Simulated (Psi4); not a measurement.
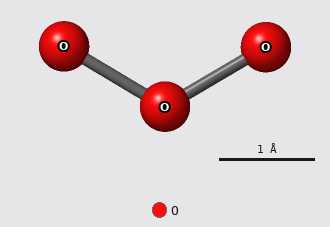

Fig. 1: The structure as given in the input (ball-and-stick view, seen at a tilt). Bond lengths as drawn: O–O 1.24 Å.

# Polarizability calculation, with input and output: O$_{3}$

- system: O$_{3}$, SMILES O=[O+][O-]
- method: CAM-B3LYP/cc-pCVQZ, RKS (Psi4 1.11)

The geometry comes from this level: PBE0-D4/def2-TZVP.

Input file (calc.in)
```
memory 1.6 GB

molecule {
  0 1
  O      1.60381056    -1.01270423     0.77384285
  O     -0.43255831    -0.60017702    -0.30122234
  O     -1.17125225     1.61288125    -0.47262050
  units au
  symmetry c1
}

set basis cc-pCVQZ
set puream true
set scf_type df
set dft_radial_points 99
set dft_spherical_points 590

properties("cam-b3lyp", properties=['dipole_polarizabilities'])
```

Hardware: 1 thread of Intel Xeon (Granite Rapids), 12 GiB of memory available, shared host.

Command:
```bash
psi4 calc.in calc.out -n 1
```

Log
```
Psi4 1.11 release

   => Loading Basis Set <=

    Name: CC-PCVQZ
    Role: ORBITAL
    Keyword: BASIS

         ---------------------------------------------------------
                                   SCF
                              RKS Reference
                        1 Threads,   1525 MiB Core
         ---------------------------------------------------------

  ==> Geometry <==

    Molecular point group: c1
    Full point group: Cs

    Geometry (in Bohr), charge = 0, multiplicity = 1:

       Center              X                  Y                   Z               Mass
    ------------   -----------------  -----------------  -----------------  -----------------
         O            1.778257784094    -1.017059572726    -0.000000000000    15.994914619570
         O           -0.524153215893    -0.602758204655     0.000000000000    15.994914619570
         O           -1.254104568201     1.619817777381    -0.000000000000    15.994914619570

  Running in c1 symmetry.

  Rotational constants: A =      3.93245  B =      0.46614  C =      0.41674 [cm^-1]
  Rotational constants: A = 117891.98521  B =  13974.45958  C =  12493.52543 [MHz]
  Nuclear repulsion =   70.641648351295615

  Charge       = 0
  Multiplicity = 1
  Electrons    = 24
  Nalpha       = 12
  Nbeta        = 12

  ==> Algorithm <==

  SCF Algorithm Type is DF.
  DIIS enabled.
  MOM disabled.
  Fractional occupation disabled.
  Guess Type is SAD.
  Energy threshold   = 1.00e-06
  Density threshold  = 1.00e-06
  Integral threshold = 1.00e-12

  ==> Primary Basis <==

  Basis Set: CC-PCVQZ
    Blend: CC-PCVQZ
    Number of shells: 72
    Number of basis functions: 252
    Number of Cartesian functions: 312
    Spherical Harmonics?: true
    Max angular momentum: 4

  ==> DFT Potential <==

   => LibXC <=

    Version 7.1.2

   => Composite Functional: CAM-B3LYP <=

    CAM-B3LYP Hyb-GGA Exchange-Correlation Functional

    Deriv               =              1
    GGA                 =           TRUE
    Meta                =          FALSE

    Exchange Hybrid     =           TRUE
    MP2 Hybrid          =          FALSE

   => Exchange Functionals <=

    0.3500         Becke 88 [omega = 0.3300]
    0.4600   Short-range recipe for B88 functional - erf [omega = 0.3300]

   => Exact (HF) Exchange <=

    0.4600            HF,LR [omega = 0.3300]
    0.1900               HF

   => Correlation Functionals <=

    0.1900   Vosko, Wilk & Nusair (VWN5)
    0.8100   Lee, Yang & Parr

   => LibXC Density Thresholds  <==

    XC_HYB_GGA_XC_CAM_B3LYP:  1.00E-14

   => Molecular Quadrature <=

    Radial Scheme          =       TREUTLER
    Pruning Scheme         =           NONE
    Nuclear Scheme         =       TREUTLER

    Blocking Scheme        =         OCTREE
    BS radius alpha        =              1
    Pruning alpha          =              1
    Radial Points          =             99
    Spherical Points       =            590
    Total Points           =         166319
    Total Blocks           =           1298
    Max Points             =            256
    Max Functions          =            218
    Weights Tolerance      =       1.00E-15

   => Loading Basis Set <=

    Name: (CC-PCVQZ AUX)
    Role: JKFIT
    Keyword: DF_BASIS_SCF

  ==> Integral Setup <==

  DFHelper Memory: AOs need 0.305 GiB; user supplied 0.372 GiB.
  SCF_SUBTYPE=INCORE selected. In-core MEM_DF algorithm will be used.
  Using in-core AOs.

  ==> MemDFJK: Density-Fitted J/K Matrices <==

    J tasked:                   Yes
    K tasked:                   Yes
    wK tasked:                  Yes
    Omega:                3.300E-01
    Memory [MiB]:               381
    Algorithm:                 Core
    Schwarz Cutoff:           1E-12
    Mask sparsity (%):      11.2560
    Fitting Condition:        1E-10

   => Auxiliary Basis Set <=

  Basis Set: (CC-PCVQZ AUX)
    Blend: DEF2-UNIVERSAL-JKFIT
    Number of shells: 75
    Number of basis functions: 231
    Number of Cartesian functions: 279
    Spherical Harmonics?: true
    Max angular momentum: 4

  Cached 100.0% of DFT collocation blocks in 0.745 [GiB].

  Minimum eigenvalue in the overlap matrix is 1.2512405194E-04.
  Reciprocal condition number of the overlap matrix is 2.1781030685E-05.
    Using symmetric orthogonalization.

  ==> Pre-Iterations <==

  SCF Guess: Superposition of Atomic Densities via on-the-fly atomic UHF (no occupation information).

   -------------------------
    Irrep   Nso     Nmo
   -------------------------
     A        252     252
   -------------------------
    Total     252     252
   -------------------------

  ==> Iterations <==

                           Total Energy        Delta E     RMS |[F,P]|

   @DF-RKS iter SAD:  -225.12388053111903   -2.25124e+02   0.00000e+00
   @DF-RKS iter   1:  -225.29444679731313   -1.70566e-01   2.79431e-03 ADIIS/DIIS
   @DF-RKS iter   2:  -225.05705209269553    2.37395e-01   4.63214e-03 ADIIS/DIIS
   @DF-RKS iter   3:  -225.44756520710911   -3.90513e-01   2.62918e-04 ADIIS/DIIS
   @DF-RKS iter   4:  -225.44849471068230   -9.29504e-04   7.17460e-05 DIIS
   @DF-RKS iter   5:  -225.44859286416613   -9.81535e-05   1.57193e-05 DIIS
   @DF-RKS iter   6:  -225.44859817367163   -5.30951e-06   2.49076e-06 DIIS
   @DF-RKS iter   7:  -225.44859832182883   -1.48157e-07   2.15748e-06 DIIS
   @DF-RKS iter   8:  -225.44859840878598   -8.69572e-08   9.06966e-07 DIIS
  Energy and wave function converged.

  ==> Post-Iterations <==

   Electrons on quadrature grid:
      Ntotal   =   23.9999998067 ; deviation = -1.933e-07

    Orbital Energies [Eh]
    ---------------------

    Doubly Occupied:

       1A    -19.516599     2A    -19.322784     3A    -19.322753
       4A     -1.481060     5A     -1.201879     6A     -0.858929
       7A     -0.697623     8A     -0.685564     9A     -0.673972
      10A     -0.433846    11A     -0.426788    12A     -0.414167

    Virtual:

      13A     -0.133656    14A      0.148121    15A      0.219250
      16A      0.332695    17A      0.372153    18A      0.383322
      19A      0.405751    20A      0.460999    21A      0.462352
      22A      0.490546    23A      0.513783    24A      0.519254
      25A      0.576639    26A      0.780146    27A      0.854895
      28A      0.870606    29A      0.959914    30A      0.993882
      31A      1.141420    32A      1.181594    33A      1.214282
      34A      1.218544    35A      1.401708    36A      1.456819
      37A      1.552959    38A      1.560179    39A      1.577701
      40A      1.630663    41A      1.688648    42A      1.790467
      43A      2.166424    44A      2.251440    45A      2.365775
      46A      2.388840    47A      2.449219    48A      2.500473
      49A      2.539147    50A      2.755500    51A      2.774501
      52A      2.865384    53A      2.890825    54A      2.978021
      55A      2.990067    56A      3.023562    57A      3.137753
      58A      3.152144    59A      3.157654    60A      3.188992
      61A      3.215142    62A      3.287718    63A      3.369385
      64A      3.408971    65A      3.424614    66A      3.544175
      67A      3.635876    68A      3.656673    69A      3.668709
      70A      3.745638    71A      3.805126    72A      3.808247
      73A      3.819378    74A      3.841123    75A      3.901353
      76A      3.903388    77A      3.975249    78A      4.027724
      79A      4.171370    80A      4.245670    81A      4.294750
      82A      4.397581    83A      4.641066    84A      4.878682
      85A      4.982229    86A      5.020624    87A      5.034068
      88A      5.554206    89A      6.440691    90A      6.633330
      91A      7.998966    92A      8.027044    93A      8.037456
      94A      8.121366    95A      8.180140    96A      8.307100
      97A      8.342098    98A      8.360462    99A      8.399033
     100A      8.757829   101A      8.776777   102A      8.804902
     103A      8.838930   104A      8.863701   105A      8.864131
     106A      8.865068   107A      8.874105   108A      8.893959
     109A      8.901212   110A      9.022249   111A      9.107547
     112A      9.122580   113A      9.134929   114A      9.239290
     115A      9.485007   116A      9.534944   117A      9.667178
     118A      9.801696   119A      9.991656   120A     10.318638
     121A     10.368772   122A     10.596897   123A     10.613750
     124A     10.766062   125A     10.831215   126A     10.846179
     127A     10.867297   128A     10.872840   129A     10.931741
     130A     10.958451   131A     10.966806   132A     10.977624
     133A     11.145016   134A     11.231786   135A     11.333444
     136A     11.341253   137A     11.404166   138A     11.440368
     139A     11.454661   140A     11.536511   141A     11.536664
     142A     11.582575   143A     11.586278   144A     11.653339
     145A     11.697646   146A     11.709109   147A     11.771952
     148A     11.832790   149A     11.850982   150A     11.929998
     151A     11.959597   152A     12.053923   153A     12.108783
     154A     12.196601   155A     12.649222   156A     13.304642
     157A     13.666820   158A     13.680935   159A     13.839977
     160A     13.881853   161A     15.342630   162A     15.706436
     163A     16.902917   164A     16.977075   165A     17.648382
     166A     31.982779   167A     32.172548   168A     32.183898
     169A     32.208189   170A     32.236147   171A     32.545012
     172A     32.978399   173A     33.240202   174A     33.605039
     175A     45.729148   176A     45.763076   177A     45.779617
     178A     45.898166   179A     45.906182   180A     45.924984
     181A     45.933973   182A     46.047748   183A     46.172663
     184A     46.325851   185A     46.428915   186A     46.445434
     187A     46.484725   188A     47.745378   189A     47.973287
     190A     62.137675   191A     62.262057   192A     62.855670
     193A    101.800476   194A    101.803519   195A    101.830019
     196A    101.834351   197A    101.840914   198A    101.885844
     199A    101.914057   200A    101.976534   201A    101.976927
     202A    101.978955   203A    101.979383   204A    101.981972
     205A    101.986986   206A    101.991511   207A    101.991731
     208A    102.012727   209A    102.015817   210A    102.022401
     211A    102.037123   212A    102.049165   213A    102.059256
     214A    114.610146   215A    114.797947   216A    114.801463
     217A    114.815100   218A    114.836667   219A    115.065377
     220A    115.433024   221A    115.609579   222A    115.834751
     223A    196.275356   224A    196.303764   225A    196.308138
     226A    196.427645   227A    196.432593   228A    196.449377
     229A    196.454213   230A    196.454268   231A    196.508644
     232A    196.638940   233A    196.679474   234A    196.702518
     235A    196.707424   236A    197.395240   237A    197.516192
     238A    213.531129   239A    213.672710   240A    214.200701
     241A    391.985904   242A    392.168056   243A    392.168801
     244A    392.169829   245A    392.192920   246A    392.360584
     247A    392.688225   248A    392.807340   249A    392.941203
     250A    890.349650   251A    890.491930   252A    891.036709

    Final Occupation by Irrep:
              A
    DOCC [    12 ]
    NA   [    12 ]
    NB   [    12 ]

  @DF-RKS Final Energy:  -225.44859840878598

   => Energetics <=

    Nuclear Repulsion Energy =             70.6416483512956148
    One-Electron Energy =                -449.0934610068842403
    Two-Electron Energy =                 171.9230104350052954
    DFT Exchange-Correlation Energy =     -18.9197961882026497
    Empirical Dispersion Energy =           0.0000000000000000
    VV10 Nonlocal Energy =                  0.0000000000000000
    Total Energy =                       -225.4485984087859833

Computation Completed

Properties will be evaluated at   0.000000,   0.000000,   0.000000 [a0]

Properties computed using the CAM-B3LYP density matrix

 Multipole Moments:

 ------------------------------------------------------------------------------------
     Multipole            Electronic (a.u.)      Nuclear  (a.u.)        Total (a.u.)
 ------------------------------------------------------------------------------------

 L = 1.  Multiply by 2.5417464519 to convert [e a0] to [Debye]
 Dipole X            :         -0.1766913            0.0000000           -0.1766913
 Dipole Y            :         -0.2031513           -0.0000000           -0.2031513
 Dipole Z            :         -0.0000000            0.0000000           -0.0000000
 Magnitude           :                                                    0.2692402

 ------------------------------------------------------------------------------------

         ---------------------------------------------------------
                       CPSCF Linear Response Solver
         ---------------------------------------------------------

   ==> Requested Responses <==

    Dipole polarizabilities

   ==> Coupled-Perturbed RKS Solver <==

    Maxiter             =         100
    Convergence         =   1.000E-06
    Number of equations =           3
   -----------------------------------------------------
     Iter   Residual RMS      Max RMS  Remain  Time [s]
   -----------------------------------------------------
    Guess      3.228e+00    3.730e+00       3         3
        1      1.215e+00    1.524e+00       3         5
        2      3.720e-01    5.293e-01       3         7
        3      1.547e-01    2.268e-01       3         9
        4      4.145e-02    5.912e-02       3        12
        5      1.484e-02    2.163e-02       3        14
        6      3.383e-03    4.871e-03       3        16
        7      7.045e-04    1.039e-03       3        18
        8      1.934e-04    2.903e-04       3        20
        9      4.065e-05    6.081e-05       2        23
       10      2.802e-05    4.161e-05       2        24
       11      6.056e-06    8.688e-06       2        26
       12      1.465e-06    1.755e-06       2        28
       13      8.338e-07    8.168e-07       0        29
   -----------------------------------------------------

    Solver has converged.

   ==> Response Properties <==

    => Dipole polarizabilities <=

              X          Y          Z
    ----- ---------- ---------- ----------
      X     20.67748   -8.67691    0.00000
      Y     -8.67691   18.24439   -0.00000
      Z     -0.00000    0.00000    8.62995

	total time  =         36 seconds =       0.60 minutes

    Psi4 run time: 0:00:36.47
```

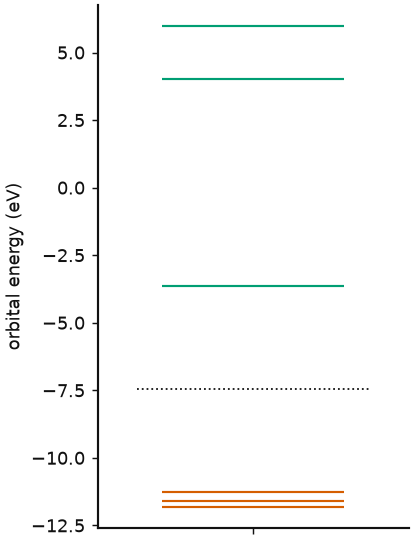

Fig. 2: Orbital energies near the frontier; the dotted line parts filled from empty levels, and levels within 0.02 eV of each other stand side by side. Highest filled −11.27 eV, lowest empty −3.64 eV, 7.63 eV apart.

Key numbers

```csv
quantity,value
outcome,converged
total energy,−225.448598 hartree
basis functions,252
HOMO,−11.27 eV
LUMO,−3.64 eV
dipole moment,0.68 D
wall time,38 s
peak memory,1.3 GiB
```
